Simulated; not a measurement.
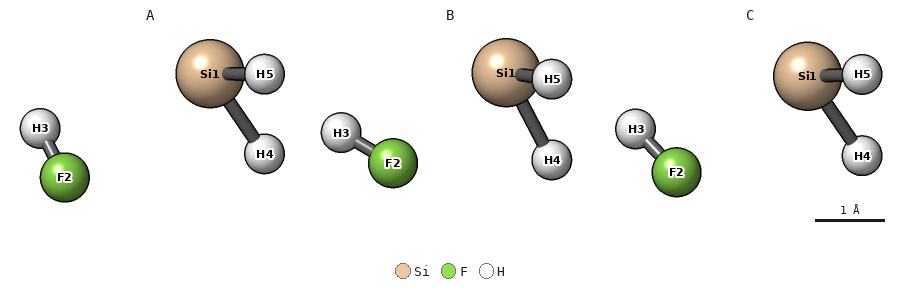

3 geometries from one relaxation of SiH3F, in shuffled order. The picture is a ball-and-stick view, seen from a free direction.

The run was meant to prepare an end point of a later path (reaction) calculation, from a guessed geometry; whether the relaxed structure still is that end point isn't judged here.

Level of theory: RKS PBE0-D4/def2-SVPD. Set-up: no spin polarisation; force threshold 0.03 eV/Å; at most 50 steps.

Order the frames from highest to lowest energy.

A, C, B. They are steps 0, 1, 6, at +2.58 kcal/mol, +2.20 kcal/mol relative to the last. The energy falls by 2.58 kcal/mol in 5 accepted moves (6 points after the start). The largest force component goes from 0.27 to 0.012 eV/Å. The line search rejected the trial step at point 5 of the run, counted from 0. F2 moves most after the best rigid fit: 0.48 Å. Largest moves by element: F 0.48 Å, H 0.21 Å, Si 0.06 Å. Among the contacts that change: Si1–F2 2.786 → 2.282 Å, Si1–H4 1.523 → 1.528 Å. Cost: 10 s on 1 thread of Arm Neoverse V1, on a shared host, peak memory 0.12 GiB.

Limits of the set-up: the start holds two separate molecules, 2.7 Å apart at their closest, whose relative position is a soft coordinate.
